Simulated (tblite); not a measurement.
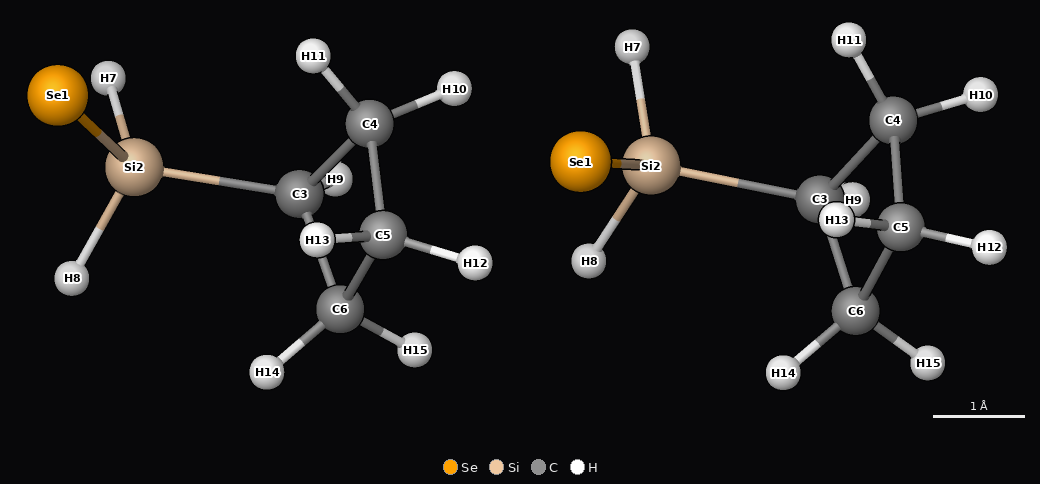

Two geometries of C4H9SeSi (multiplicity 2), drawn at one scale. One is the start of a relaxation, the other its converged end. A ball-and-stick model, seen at a tilt.

The calculation used tblite 0.8.0, GFN2-xTB geometry optimisation, gas phase. 

Question: Which of the two is the end point?

Answer: The right one is the relaxed one. After 84 geometry steps the energy has fallen by 8.69 kcal/mol. The largest move after the best rigid fit is that of Se1, 0.74 Å. By element the largest moves are Se 0.74 Å, H 0.54 Å, C 0.15 Å, Si 0.07 Å. Some distances before and after: Si2–C3 1.857 → 1.909 Å, C4–C5 1.493 → 1.533 Å, C4–H10 1.125 → 1.090 Å, C3–C4 1.510 → 1.537 Å. Among the angles between lasting bonds that change: H7–Si2–H8 105.3° → 112.3°, H14–C6–H15 115.4° → 108.5°, C6–C5–H12 109.8° → 116.4°. Groups turn about Si2–C3 by about 25°.

The GFN2-xTB geometry optimisation behind this (15 atoms in its input) took 0.53 s (wall time) on one thread of Arm Neoverse V2, with a peak memory of 0.18 GiB. The host was shared, so the time is rough.
